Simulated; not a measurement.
# Ta wire along [110], 9 atoms a period: bands by functional and under strain, part 2 of 4

What gap, if any, does the Ta wire along [110], 9 atoms a period have, and how does it change with the functional and under strain?

DFT PBE, plane waves, PAW; relaxation of a wire's period (the session's first sound run).

So far. Step 2 (The relaxed wire): The cell's length comes to 4.630 Å with spin left out.

### Step 3. The wire at its relaxed period

This step: DFT PBE, plane waves, PAW; channels and complex bands of a perfect wire.

At the relaxed period the Bloch states of the perfect wire are found at each energy: those that move forward count the open channels, and those that decay describe how a disturbance dies away inside the wire itself. An energy step of 0.035 eV is under the 0.039 eV that the program asks for its thermal average at 300 K.

Contents of input.yaml:

```yaml
crystal:
  lattice:
    - [10.12, 0.0, 0.0]
    - [0.0, 11.495, 0.0]
    - [0.0, 0.0, 4.6302978001]
  atoms:
    - { symbol: Ta, position: [0.367189727, 0.300101258, 0.0] }
    - { symbol: Ta, position: [0.5, 0.500008222, 0.0] }
    - { symbol: Ta, position: [0.632810273, 0.300101258, 0.0] }
    - { symbol: Ta, position: [0.350730429, 0.500008222, 0.5] }
    - { symbol: Ta, position: [0.5, 0.30773392, 0.5] }
    - { symbol: Ta, position: [0.5, 0.692282524, 0.5] }
    - { symbol: Ta, position: [0.649269571, 0.500008222, 0.5] }
    - { symbol: Ta, position: [0.367189727, 0.699915186, 0.0] }
    - { symbol: Ta, position: [0.632810273, 0.699915186, 0.0] }
kpoints:
  mp_grid: { grid: [1, 1, 18] }
  band_path: { path: ["Γ", Z], npoints: 50 }
scf:
  occupations: { method: fermi_dirac, width: 0.05 }
hamiltonian:
  xc: pbe
output:
  transmission:
    e_range: [-2, 2]
    de: 0.035
    kmesh: [1, 1]
    reduced_basis: true
    leads: [[0, 0]]
  dos: { e_range: [-5, 4] }
  write_potential: true
  write_density: true
  volumetric_format: npy
  elf: true
```

Started as:

```bash
$ dft run input.yaml --threads 8 --pin off --max-ram 16384MiB --backend cpu --events-out ev --progress --plain --runs-dir out
```

Numbers of over 12 decimals in the logs are rounded to 6 here.

The program printed:

```text
[...]
Crystal: 9 atoms, lattice volume = 538.640 Å³
Basis set: ecut = 420 eV, 10533 PW (Γ)
Bands: 71, of which v1, the nominal top of the filled ones, is band 59 counted from 1 (58 counted from 0)
Symmetry: 8 space group operations
[...]
k-points: 10 of 18
[...]
SCF iter   1: F=—  HF=-89373.611343 eV  |F-HF|=—  |Δ(HF+E_count)|=         —  Δρ=5.67e-3  dr2=2.58e-1  ethr=1.77e-3  ⟨swp⟩=11.4  Hψ=3355  notcnv=0
[...]
SCF iter   9: F=-89373.589833 eV  HF=-89373.589833 eV  |F-HF|=1.34e-8  |Δ(HF+E_count)|=   2.71e-7  Δρ=1.93e-6  dr2=6.12e-8  ethr=8.55e-11  ⟨swp⟩=8.5  Hψ=2158  notcnv=0
SCF 1 converged in 9 iterations: F = -89373.589833 eV  dr2 = 6.12e-8
[...]
NSCF: frozen V_eff on 51 k-points
transmission: 6 of 36 steps passed
transmission: 12 of 36 steps passed
[...]
transmission: 36 of 36 steps passed
WARN: The output density's exchange-correlation potential varies sharply where the density is thin. Do not read a vacuum level from v_tot or v_xc, or from such a field of the output density. On a cell that repeats whose density bears no net charge and no dipole along the vacuum's axis use v_es (v_loc + v_h of the components); under efield.dipole_correction with no amplitude use v_es + v_field, which holds any externa [...]
SCF converged after 9 iterations
Free energy (F): -89373.589833 eV
[...]
Internal energy: -89373.502919 eV  (E = F + TS)
E sigma→0 (E₀):  -89373.546376 eV
Entropy (-TS):   -0.086914 eV (-9.657 meV/atom)
Fermi energy:    3.419849 eV
[...]
--- Band table (eV; the first three rows and the last of 10) ---
  k-point 0: bands = [... 55 lower, 2.8953, 3.0704, 3.3055, 3.5362, 3.5478, 3.7663, 3.8214, 4.0701, ... 8 higher]
  k-point 1: bands = [... 55 lower, 2.9545, 3.0600, 3.2810, 3.4121, 3.5884, 3.7540, 3.9773, 4.0874, ... 8 higher]
  k-point 2: bands = [... 55 lower, 2.9999, 3.1161, 3.2192, 3.2708, 3.6937, 3.7201, 4.1021, 4.2316, ... 8 higher]
  k-point 9: bands = [... 55 lower, 2.4600, 2.5997, 2.6590, 3.4144, 3.5185, 3.9082, 4.0855, 4.1281, ... 8 higher]
--- Transmission ---
  basis      : 1015 plane waves across, 6 finite elements along
  points     : 1, standing for a mesh of 1 x 1
  filling    : by the input's occupations and mesh, since the crystals that have channels conduct as metals do. If one of these is a semiconductor, that mesh has misplaced its level
  energies   : 115 from -2.000000 to 1.990000 eV about the Fermi level, 0.035000 eV apart; the leads are filled to 0.000000 eV, and channels, transmission and decay are at -0.005000 eV
  crystal 0  : Ta9, at the sites [0, 0], period 4.6303 Å: whole cells are its period
    offset         : up to 0.0000 Å between an atom of the period and one for which it stands
    filled         : 2.5 meV under the level at which it is neutral
    channels       : 5.000000e0 a spin
    conductance    : 3.0820e14 S/m² at 300 K; may be off by some 0.0 % by where its bands' edges are placed, 0.3 % from the distance to neutral
```

Run time: 3 min. Hardware: 8 threads of Intel Xeon Platinum 8559C (Emerald Rapids), shared host; peak memory 4.3 GiB; 20 min of CPU time.

Numbers from this step:

```yaml
energy_at_zero_smearing: -89373.5464 eV
channels_at_the_energy_nearest_the_fermi_level_one_spin: 5
conductance_of_the_lead_as_this_run_defines_it: 4.627 G₀
band_gap: 0 eV
```

Open channels of the lead, one spin against energy, zero at the Fermi level:

| energy (eV) | open channels of the lead, one spin |
| --- | --- |
| -2.000 | 2 |
| -1.790 | 4 |
| -1.615 | 2 |
| -1.405 | 3 |
| -1.195 | 7 |
| -0.985 | 5 |
| -0.810 | 7 |
| -0.600 | 3 |
| -0.390 | 4 |
| -0.215 | 5 |
| -0.005 | 5 |
| 0.205 | 4 |
| 0.415 | 4 |
| 0.590 | 1 |
| 0.800 | 4 |
| 1.010 | 5 |
| 1.185 | 7 |
| 1.395 | 6 |
| 1.605 | 7 |
| 1.815 | 1 |

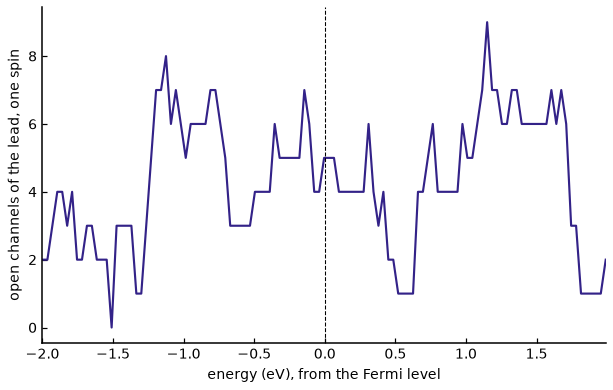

Open channels of the lead, one spin against energy.

The slowest values at each energy, most degenerate partners merged, listed up to 1.5 1/Å. Table of Im kz of the slowest decaying states by energy, zero at the Fermi level:

| energy (eV) | decay 1 (Å⁻¹) | decay 2 (Å⁻¹) | decay 3 (Å⁻¹) | decay 4 (Å⁻¹) |
| --- | --- | --- | --- | --- |
| -2.0000 | 0.0152 | 0.0585 | 0.104 | 0.178 |
| -1.7550 | 0.0775 | 0.103 | 0.115 | 0.142 |
| -1.5100 | 0.0409 | 0.0795 | 0.0868 | 0.109 |
| -1.2650 | 0.0350 | 0.0451 | 0.0982 | 0.121 |
| -0.9850 | 0.0116 | 0.0624 | 0.132 | 0.141 |
| -0.7400 | 0.007 | 0.0149 | 0.164 | 0.175 |
| -0.4950 | 0.0546 | 0.117 | 0.146 | 0.188 |
| -0.2500 | 0.106 | 0.140 | 0.164 | 0.189 |
| -0.0050 | 0.0601 | 0.0979 | 0.0991 | 0.180 |
| 0.2400 | 0.0410 | 0.0557 | 0.116 | 0.152 |
| 0.4850 | 0.0289 | 0.0489 | 0.0887 | 0.0989 |
| 0.7650 | 0.0809 | 0.107 | 0.144 | 0.177 |
| 1.0100 | 0.0178 | 0.0303 | 0.0785 | 0.0934 |
| 1.2550 | 0.0332 | 0.110 | 0.115 | 0.120 |
| 1.5000 | 0.0790 | 0.0814 | 0.101 | 0.142 |
| 1.7450 | 0.0422 | 0.0785 | 0.0812 | 0.0820 |

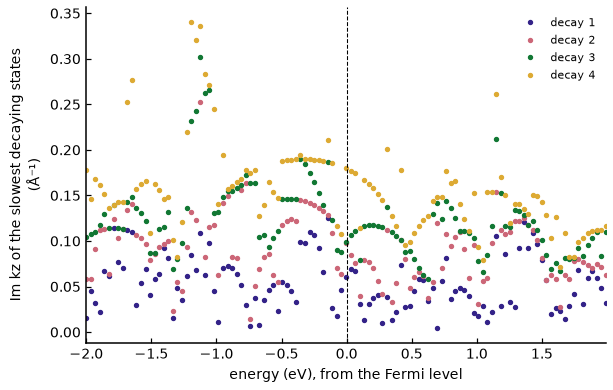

Im kz of the slowest decaying states against energy.

Electronic bands along the path, in eV, zero at the Fermi level:

| point | band 55 | band 56 | band 57 | band 58 | band 59 | band 60 | band 61 | band 62 |
| --- | --- | --- | --- | --- | --- | --- | --- | --- |
| Γ | -0.74 | -0.52 | -0.35 | -0.11 | 0.12 | 0.13 | 0.35 | 0.40 |
| Z | -1.01 | -0.96 | -0.82 | -0.76 | -0.01 | 0.10 | 0.49 | 0.67 |

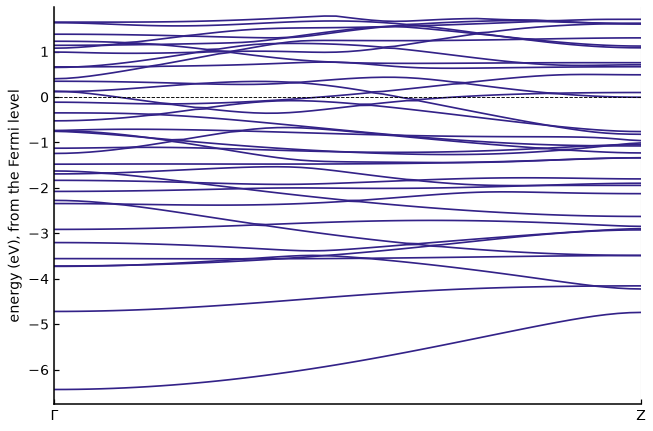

Electronic bands along the path.

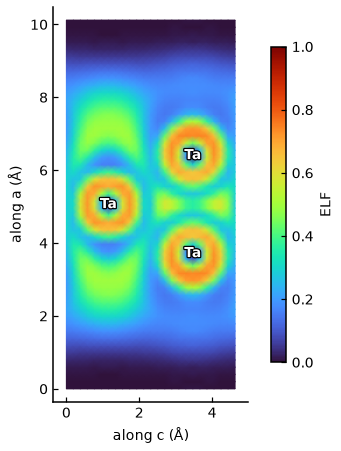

ELF in the ca plane at fractional y = 0.300, with atoms of Ta within 0.2 Å of it. It is the smooth field of the valence electrons, not physical close to the nuclei. The map starts off the cell's origin, so that atoms lie inside it.

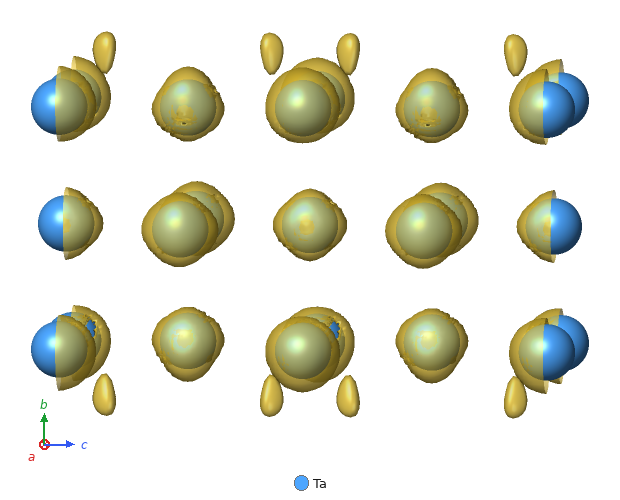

Surface of ELF = 0.69. 1×1×2 cells are drawn.

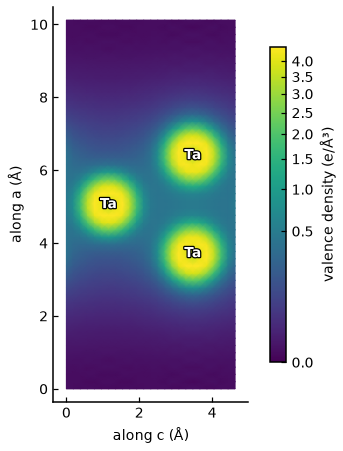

Valence density in the ca plane at fractional y = 0.300, with atoms of Ta within 0.2 Å of it. It is the smooth field of the valence electrons, not physical close to the nuclei. The map starts off the cell's origin, so that atoms lie inside it. The colour scale is stretched toward low values.

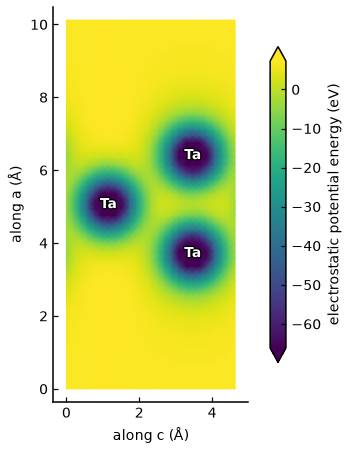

Electrostatic potential energy in the ca plane at fractional y = 0.300, with atoms of Ta within 0.2 Å of it. With pseudopotentials it is smooth inside the atoms' cores, unlike the true potential. The map starts off the cell's origin, so that atoms lie inside it.

By hand: the program gives 3.0820 × 10^14 S/m² over the cell's cross-section of 116.33 Å² = 1.163 × 10^-18 m², so one cell conducts 3.585 × 10^-4 S. Divided by G0 = 2e²/h = 7.748 × 10^-5 S this is 4.63 G0, a resistance of 2.79 kΩ.

At the computed energy nearest the Fermi level there are 5 channels a spin, and the thermal average gives 4.63 G₀.

### Step 4. Levels at the same atoms, level LDA, cutoff 420 eV

This step: DFT LDA, plane waves, PAW; bands of a perfect wire at the PBE geometry.

The atoms stay at the PBE geometry and the functional changes. At fixed atoms LDA and the gradient-corrected functionals usually give like bands; this run checks that. Against the first PBE run of this kind, the mesh along the wire has 13 points against 18.

input.yaml, the sections that differ from step 3:

```yaml
kpoints:
  mp_grid: { grid: [1, 1, 13] }
  band_path: { path: ["Γ", Z], npoints: 50 }
hamiltonian:
  xc: lda
# crystal, scf: as in step 3
# output: removed
```

The program printed:

```text
[...]
Crystal: 9 atoms, lattice volume = 538.640 Å³
Basis set: ecut = 420 eV, 10533 PW (Γ)
Bands: 71, of which v1, the nominal top of the filled ones, is band 59 counted from 1 (58 counted from 0)
Symmetry: 8 space group operations
[...]
k-points: 7 of 13
[...]
SCF iter   1: F=—  HF=-87124.936559 eV  |F-HF|=—  |Δ(HF+E_count)|=         —  Δρ=6.74e-3  dr2=4.60e-1  ethr=1.77e-3  ⟨swp⟩=10.9  Hψ=2381  notcnv=0
[...]
SCF iter   9: F=-87124.848075 eV  HF=-87124.848075 eV  |F-HF|=1.16e-8  |Δ(HF+E_count)|=   8.38e-8  Δρ=1.81e-6  dr2=4.98e-8  ethr=8.55e-11  ⟨swp⟩=9.7  Hψ=1681  notcnv=0
SCF 1 converged in 9 iterations: F = -87124.848075 eV  dr2 = 4.98e-8
[...]
SCF converged after 9 iterations
Free energy (F): -87124.848075 eV
[...]
Internal energy: -87124.763259 eV  (E = F + TS)
E sigma→0 (E₀):  -87124.805667 eV
Entropy (-TS):   -0.084816 eV (-9.424 meV/atom)
Fermi energy:    3.125310 eV
[...]
--- Band table (eV; the first three rows and the last of 7) ---
  k-point 0: bands = [... 55 lower, 2.6091, 2.7694, 3.0041, 3.2275, 3.2530, 3.4542, 3.5039, 3.7470, ... 8 higher]
  k-point 1: bands = [... 55 lower, 2.7230, 2.7369, 2.9742, 3.0340, 3.3185, 3.4328, 3.7615, 3.7708, ... 8 higher]
  k-point 2: bands = [... 55 lower, 2.6037, 2.7920, 2.9725, 3.0097, 3.3984, 3.4409, 3.8060, 4.1089, ... 8 higher]
  k-point 6: bands = [... 55 lower, 2.2510, 2.3557, 2.4230, 3.1585, 3.2486, 3.6131, 3.7654, 3.8190, ... 8 higher]
```

Elapsed: 5.3 s, on 8 threads; peak memory 2.1 GiB; 40 s of CPU time.

This step gave:

| Quantity | Value |
| --- | --- |
| energy at zero smearing | -87124.8057 eV |

The electronic bands at the labelled points (eV, zero at the Fermi level):

| point | band 55 | band 56 | band 57 | band 58 | band 59 | band 60 | band 61 | band 62 |
| --- | --- | --- | --- | --- | --- | --- | --- | --- |
| Γ | -0.72 | -0.52 | -0.36 | -0.12 | 0.10 | 0.13 | 0.33 | 0.38 |
| Z | -1.00 | -0.92 | -0.82 | -0.74 | 0.01 | 0.13 | 0.48 | 0.64 |

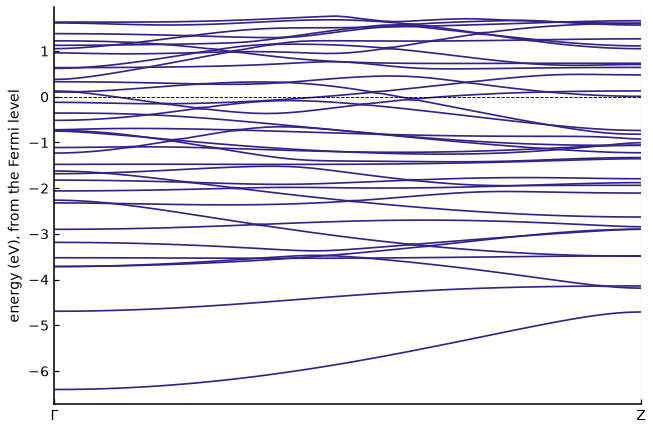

Electronic bands along the path.

Bands cross the Fermi level, as under PBE at the relaxed period.

### Step 5. Levels at the same atoms, level PBEsol, cutoff 420 eV

This step: DFT PBEsol, plane waves, PAW; bands of a perfect wire at the PBE geometry.

The atoms stay at the PBE geometry and the functional changes. At fixed atoms LDA and the gradient-corrected functionals usually give like bands; this run checks that. Against the first PBE run of this kind, the mesh along the wire has 13 points against 18.

input.yaml: that of step 4 with these lines changed.

```diff
@@ -21,2 +21,2 @@
 hamiltonian:
-  xc: lda
+  xc: pbesol
```

The program printed:

```text
[...]
Crystal: 9 atoms, lattice volume = 538.640 Å³
Basis set: ecut = 420 eV, 10533 PW (Γ)
Bands: 71, of which v1, the nominal top of the filled ones, is band 59 counted from 1 (58 counted from 0)
Symmetry: 8 space group operations
[...]
k-points: 7 of 13
[...]
--- Band table (eV; the first three rows and the last of 7) ---
  k-point 0: bands = [... 55 lower, 2.7956, 2.9708, 3.2066, 3.4403, 3.4491, 3.6601, 3.7133, 3.9622, ... 8 higher]
  k-point 1: bands = [... 55 lower, 2.9078, 2.9443, 3.1695, 3.2355, 3.5305, 3.6381, 3.9657, 3.9880, ... 8 higher]
  k-point 2: bands = [... 55 lower, 2.8120, 2.9966, 3.1601, 3.2014, 3.5959, 3.6532, 4.0253, 4.2947, ... 8 higher]
  k-point 6: bands = [... 55 lower, 2.4268, 2.5426, 2.5984, 3.3358, 3.4168, 3.8105, 3.9809, 4.0139, ... 8 higher]
[key lines of the parts left out:]
SCF converged after 10 iterations
Free energy (F): -88240.351160 eV
Fermi energy:    3.312503 eV
```

It took 5.5 s on 8 threads; peak memory 2.1 GiB; 40 s of CPU time.

Bands cross the Fermi level, as under PBE at the relaxed period.

### Step 6. Another level of theory, level r2SCAN, cutoff 500 eV

This step: DFT r2SCAN, plane waves, PAW; bands of a perfect wire at the PBE geometry.

The atoms stay at the PBE geometry and the functional changes. r2SCAN also reads the kinetic-energy density; it often gives larger moments and wider gaps than PBE, at a higher cost. Against the first PBE run of this kind, the cutoff is 500 eV against 420 and the mesh along the wire has 13 points against 18.

input.yaml: that of step 5 with these lines changed.

```diff
@@ -21,2 +21,2 @@
 hamiltonian:
-  xc: pbesol
+  xc: r2scan
```

The program printed:

```text
[...]
Crystal: 9 atoms, lattice volume = 538.640 Å³
Basis set: ecut = 500 eV, 13693 PW (Γ), exchange–correlation on 300×360×144 points (64 copies of the dense FFT grid, shifted against one another)
Bands: 71, of which v1, the nominal top of the filled ones, is band 59 counted from 1 (58 counted from 0)
Symmetry: 8 space group operations
[...]
k-points: 7 of 13
[...]
--- Band table (eV; the first three rows and the last of 7) ---
  k-point 0: bands = [... 55 lower, 2.8316, 3.0326, 3.2783, 3.5043, 3.5705, 3.7539, 3.8288, 4.1550, ... 8 higher]
  k-point 1: bands = [... 55 lower, 2.9416, 3.0205, 3.2408, 3.2970, 3.6645, 3.7308, 4.0779, 4.1777, ... 8 higher]
  k-point 2: bands = [... 55 lower, 2.8989, 3.0593, 3.2001, 3.2712, 3.6749, 3.8018, 4.2153, 4.3925, ... 8 higher]
  k-point 6: bands = [... 55 lower, 2.4243, 2.5844, 2.6230, 3.3918, 3.4280, 3.9402, 4.1342, 4.1590, ... 8 higher]
[key lines of the parts left out:]
SCF converged after 10 iterations
Free energy (F): -89480.956042 eV
Fermi energy:    3.369851 eV
```

Run time: 11 s. Hardware: 8 threads; peak memory 3.3 GiB; 86 s of CPU time.

Electronic bands along the path, in eV, zero at the Fermi level:

| point | band 55 | band 56 | band 57 | band 58 | band 59 | band 60 | band 61 | band 62 |
| --- | --- | --- | --- | --- | --- | --- | --- | --- |
| Γ | -0.76 | -0.54 | -0.34 | -0.09 | 0.13 | 0.20 | 0.38 | 0.46 |
| Z | -1.05 | -1.04 | -0.83 | -0.79 | 0.00 | 0.06 | 0.56 | 0.78 |

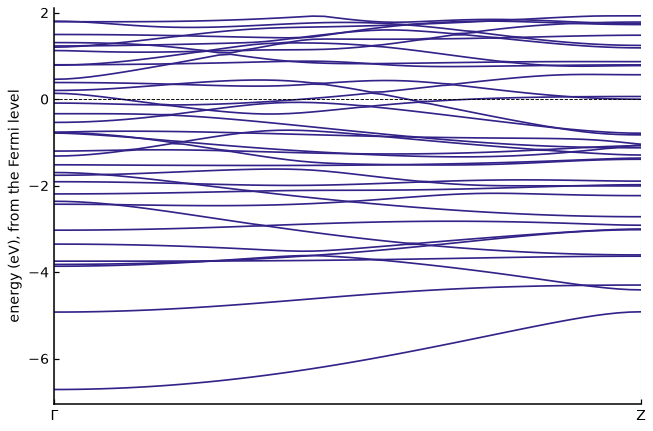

Electronic bands along the path.

Bands cross the Fermi level, as under PBE at the relaxed period.

(Continued in part 3 of 4.)

[Logs are printed without paths, hosts, clocks, repeated set-up lines and the standing remarks that a program may print on its own settings, such as how far it seeks lower states.]

[Hosts, paths, dates, database ids (printed as entryN), source tags and the programs' standing remarks are cut or masked in the printed files.]
